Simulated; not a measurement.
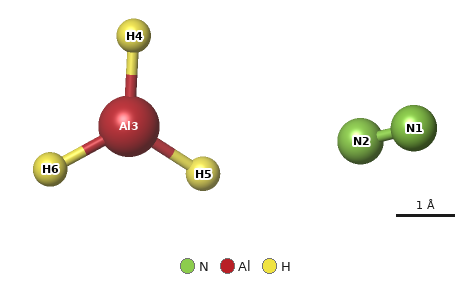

*The structure as given in the input (ball-and-stick view, seen at a tilt; atoms are numbered from 1 in the order of the input). Sticks mark near contacts.*

Bond lengths as drawn: Al–H 1.59 Å and N–N 1.09 Å.

# Single-point calculation of AlN₂H₃

- system: AlN₂H₃, SMILES N#N.[AlH3]
- method: B3LYP/def2-SVP, RKS, dispersion D3(BJ)-ATM

**Log**
```
Functional definition: B3LYP
  name "B3LYP"
  parameter a0 = 0.2
  parameter ax = 0.72
  parameter ac = 0.81
  exchange = (1 - a0 - ax)*slater_x + ax*b88_x + a0*exact_x
  correlation = (1 - ac)*vwn_rpa_c + ac*lyp_c
598 factors; integrals over basis functions are off by at most 1.1e-3 eV
mean field evaluation 1: about -9620.2276 eV, gradient 2.0e1 eV
mean field evaluation 2: about -9621.1011 eV, gradient 1.2e1 eV
mean field evaluation 4: about -9621.4437 eV, gradient 1.0e0 eV
mean field evaluation 8: about -9621.4435 eV, gradient 3.1e-3 eV
mean field -9621.44347114 eV, -353.5815259156 hartree, gradient 5.3e-5 eV, S^2 0.000000; 0 other end points of the search recorded, 0 dependent functions left out
reference -9621.44371625 eV, -353.5815349233 hartree; 15, 15 occupied and 46, 46 virtual orbitals, 598 factors
Total energy: -9621.54058256 eV, -353.5850946947 hartree
```

This output came from the following input.

**Input**
```yaml
basis:
  gaussian: {orbitals: def2-SVP}
crystal:
  periodic: [false, false, false]
  atoms:
    - {symbol: "N", position_ang: [0.465500, -0.150300, 0.239800]}
    - {symbol: N, position_ang: [-0.465500, 0.150300, -0.239800]}
    - {symbol: Al, position_ang: [-2.920630, 2.535610, -2.526550]}
    - {symbol: H, position_ang: [-1.771400, 2.660470, -3.612080]}
    - {symbol: H, position_ang: [-2.968470, 1.276580, -1.563640]}
    - {symbol: H, position_ang: [-4.022830, 3.669290, -2.404710]}
hamiltonian: {xc: {name: B3LYP}, dispersion: d3bjatm}
```

Launched with:
```bash
dft run run.yaml --threads 1 --pin off --max-ram 2610MiB --events-out events.jsonl --progress --plain --runs-dir runs
```

**Results in brief**

- outcome: converged
- total energy: −353.585095 hartree
- SCF energy: −353.581535 hartree
- dispersion energy: −0.003560 hartree
- basis functions: 61
- SCF solution under orbital rotations: stable
- hardware: 1 thread of Intel Xeon @ 2.70GHz, 189 GiB of memory available, shared host
- wall time: 1.4 s
- peak memory: 0.11 GiB
